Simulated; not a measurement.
```xyz
6

C    -0.8664   -1.3501    2.8491
Al   -0.0735    0.3931    2.6778
P    -0.3776   -1.6887    4.4689
Sn    1.9356   -1.0115    3.6247
H    -0.7976    1.7855    2.4460
H    -1.5484   -2.0187    2.3047
```

Geometry: PBE0-D3(BJ)/def2-SVP; core potentials replace the inner electrons of Sn.

Theory: isolated molecule in a Gaussian basis; Kohn-Sham density functional theory, functional PBE0.

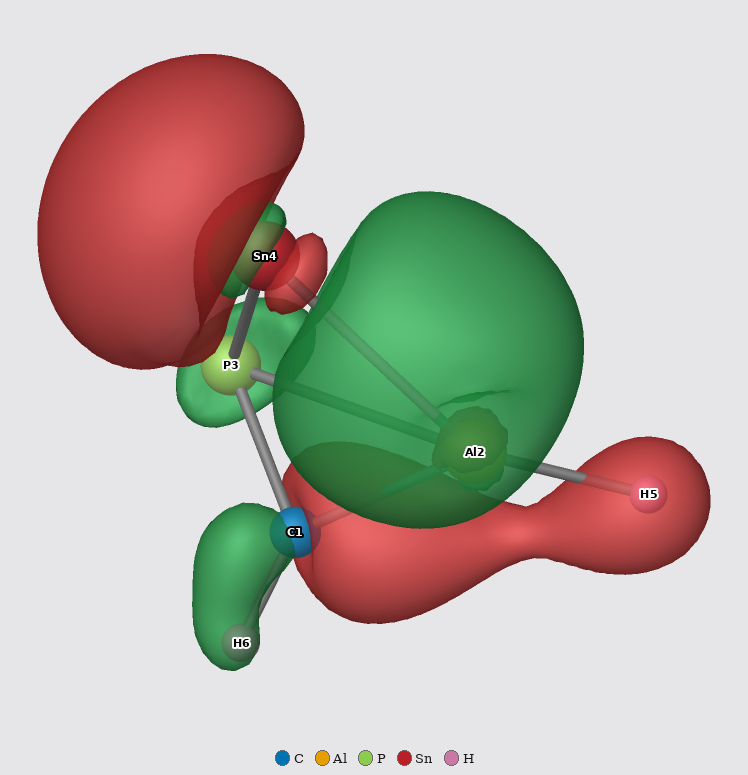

CH₂AlPSn. The HOMO at ±0.1 Å⁻³ᐟ² (green and red are the two phases), seen at a tilt.

Q: What is the character of this orbital?

A: By Hirshfeld shares it lies mainly on Sn4 (about 50 %), Al2 (about 30 %), C1 (about 10 %) and P3 (about 10 %). Its energy is −5.98 eV.

Time and hardware: the run behind this (6 atoms in its input) needed 11 s of wall time on one thread of Arm Neoverse V2. The host was shared, so the time is rough. The program was a development build.
